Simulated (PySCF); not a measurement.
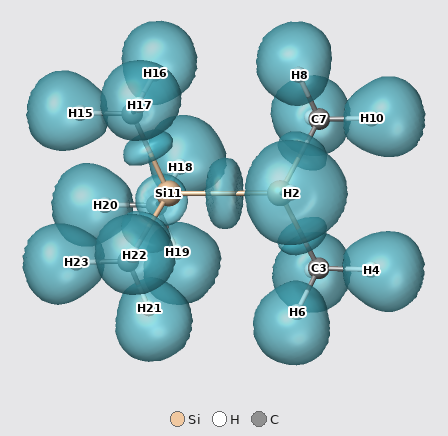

Figure. C5H16Si2 (SiHMe2(SiMe3)). Isosurface of the ELF at 0.85 (cyan), seen across its widest extent. Only the valence region is drawn (cores and ρ < 0.01 e/Å³ removed).

Geometry: PBE0-D3(BJ)/def2-SVP.

Computed with PBE0/pcSseg-1, SCF density, gas phase, non-relativistic in PySCF 2.14.0.

```yaml
atoms:
  - { symbol: Si, position_ang: [0.6328, 1.0949, 0.7174] }
  - { symbol: H, position_ang: [0.6389, 1.1394, 2.2209] }
  - { symbol: C, position_ang: [2.4243, 1.0568, 0.1130] }
  - { symbol: H, position_ang: [2.9813, 1.9454, 0.4500] }
  - { symbol: H, position_ang: [2.4607, 1.0296, -0.9876] }
  - { symbol: H, position_ang: [2.9489, 0.1653, 0.4909] }
  - { symbol: C, position_ang: [-0.2311, 2.6488, 0.0741] }
  - { symbol: H, position_ang: [-1.2681, 2.7058, 0.4397] }
  - { symbol: H, position_ang: [-0.2611, 2.6456, -1.0269] }
  - { symbol: H, position_ang: [0.2936, 3.5618, 0.3969] }
  - { symbol: Si, position_ang: [-0.5031, -0.8335, -0.0018] }
  - { symbol: C, position_ang: [-2.3414, -0.6919, 0.4104] }
  - { symbol: C, position_ang: [-0.2971, -0.9919, -1.8749] }
  - { symbol: C, position_ang: [0.2184, -2.3641, 0.8367] }
  - { symbol: H, position_ang: [-2.8911, -1.5867, 0.0754] }
  - { symbol: H, position_ang: [-2.7904, 0.1845, -0.0834] }
  - { symbol: H, position_ang: [-2.4978, -0.5846, 1.4952] }
  - { symbol: H, position_ang: [-0.7020, -0.1099, -2.3957] }
  - { symbol: H, position_ang: [0.7646, -1.0895, -2.1515] }
  - { symbol: H, position_ang: [-0.8279, -1.8798, -2.2559] }
  - { symbol: H, position_ang: [1.2930, -2.4702, 0.6191] }
  - { symbol: H, position_ang: [0.1004, -2.3084, 1.9299] }
  - { symbol: H, position_ang: [-0.2887, -3.2777, 0.4860] }
```

Describe the localisation domains.

The ELF exceeds this value in five regions between bonded C–Si atoms (shared pairs), one region between bonded Si–Si atoms (shared pairs) and 16 regions around hydrogen nuclei. Profiles from the grid: C–Si (1.89 Å): the ELF peaks at about 0.95 between the atoms (a shared electron pair). Si–Si (2.35 Å): the ELF peaks at about 1 between the atoms: a covalent bond.

Time and hardware: the PBE0/pcSseg-1 NMR shielding run behind this (23 atoms in its input) took 45 s of wall time on 2 threads of Intel Xeon Platinum 8259CL, with a peak memory of 1.8 GiB. The host was shared, so the time is rough.
